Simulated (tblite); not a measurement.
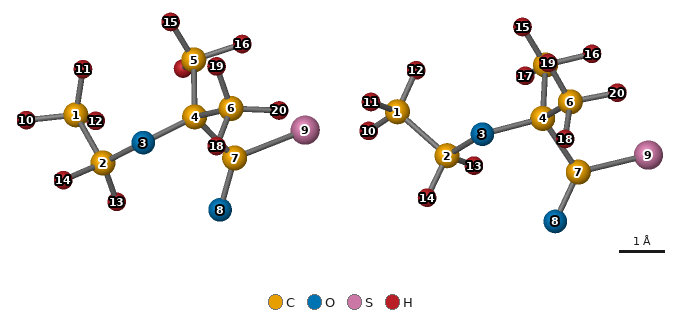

Two geometries of C$_{6}$H$_{11}$O$_{2}$S (charge −1), drawn at one scale. One is the start of a relaxation, the other its converged end. Style: ball-and-stick. Shown from a free direction.

Theory: GFN2-xTB geometry optimisation, gas phase (tblite). 

Q: Which of the two is the end point?

A: The right one is the relaxed one. The atom that moves furthest after the best rigid fit is H11 (1.59 Å). By element the largest moves are H 1.59 Å, S 0.65 Å, O 0.48 Å, C 0.48 Å. Some distances before and after: C7–S9 1.806 → 1.689 Å, O3–C4 1.340 → 1.433 Å, C2–O3 1.332 → 1.407 Å, C5–H16 1.144 → 1.087 Å. Among the angles between lasting bonds that change: O3–C4–C5 119.9° → 111.4°, H15–C5–H17 116.7° → 109.2°, H15–C5–H16 102.5° → 109.8°. Groups turn about C2–O3 by about 55°, C1–C2 by about 40°. After 198 geometry steps the energy has fallen by 25.4 kcal/mol.

The GFN2-xTB geometry optimisation behind this (20 atoms in its input) took 1.3 s on one thread of Arm Neoverse V2, with a peak memory of 0.18 GiB. The host was shared with other jobs, which can slow a run.
